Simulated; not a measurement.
# Layer-resolved density of states of Sc/Au(110)

The density of states of Sc/Au(110), projected onto the atoms of each layer (PBE, 4 × 5 k-points in the plane). Symbols along the top name the layers, the dashed line is the Fermi level. The brightest or darkest 1 % of values share one colour.

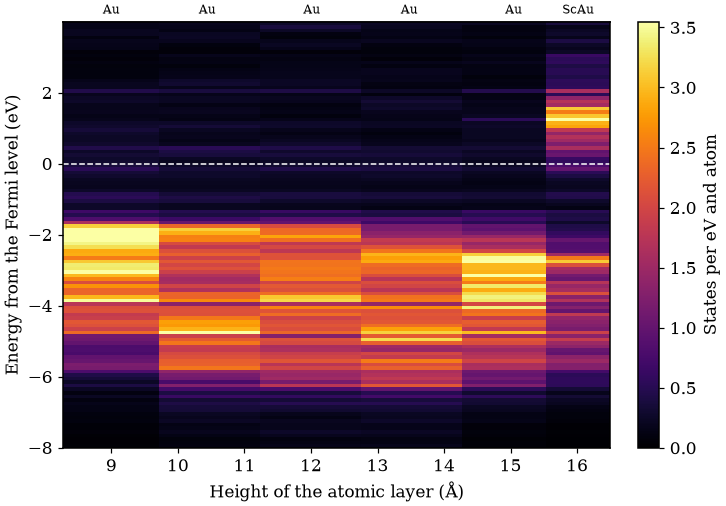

Within 1 eV of the Fermi level the ScAu layer at 16.0 Å has the most states, 0.85 per eV and atom, and the Au layer at 15.0 Å the fewest, 0.23. There is one Sc atom to 47.1 Å² of surface. Sc sits on the upper face alone, in hollows; whether it would rather sit elsewhere isn't told here. The lower face is bare. Spin–orbit coupling is left out.

Values given without a source come from calculations.

Measured cost: 33 min on 4 threads of Arm Neoverse V1, shared host (relaxation of atoms and DOS, PBE, ScAu20, 21 atoms, k-mesh 4×5×1, cutoff 420 eV).
